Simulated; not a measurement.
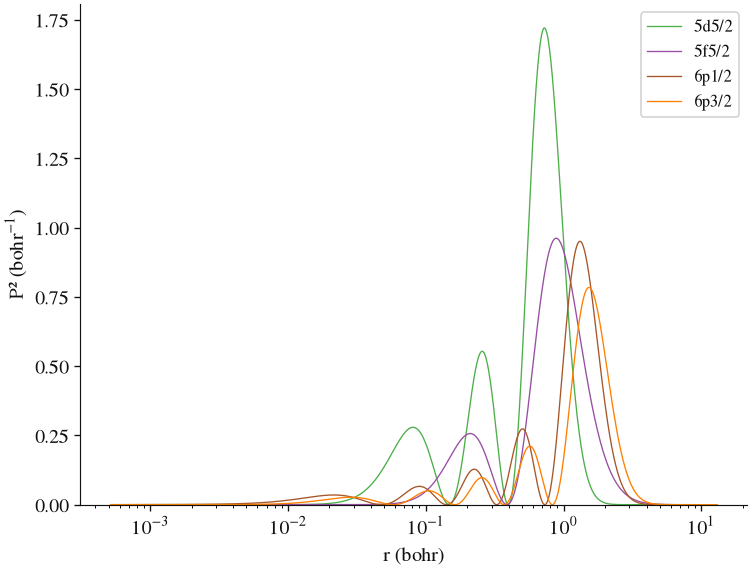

System: atomic berkelium (Bk), configuration [Rn] 5f9 7s2 (5f5/2: 6, 5f7/2: 3). Level of theory: Dirac Kohn-Sham, Slater X-alpha with alpha = 0.761, spin-unpolarised, spherical densities, finite nucleus. Computed with the in-house radial solver.

The plot shows the radial probability densities P² (large components) of 5d5/2, 5f5/2, 6p1/2 and 6p3/2.

Question: What does the plot show?

Answer: 5d5/2: outer maximum at 0.726 bohr, ⟨r⟩ = 0.799 bohr, 2 nodes, eigenvalue −116.9 eV; 5f5/2: outer maximum at 0.885 bohr, ⟨r⟩ = 1.21 bohr, 1 node, eigenvalue −4.52 eV; 6p1/2: outer maximum at 1.31 bohr, ⟨r⟩ = 1.49 bohr, 4 nodes, eigenvalue −33.3 eV; 6p3/2: outer maximum at 1.53 bohr, ⟨r⟩ = 1.76 bohr, 4 nodes, eigenvalue −21.0 eV.

Time and hardware: the run behind this took 0.16 s on one thread (processor not recorded).
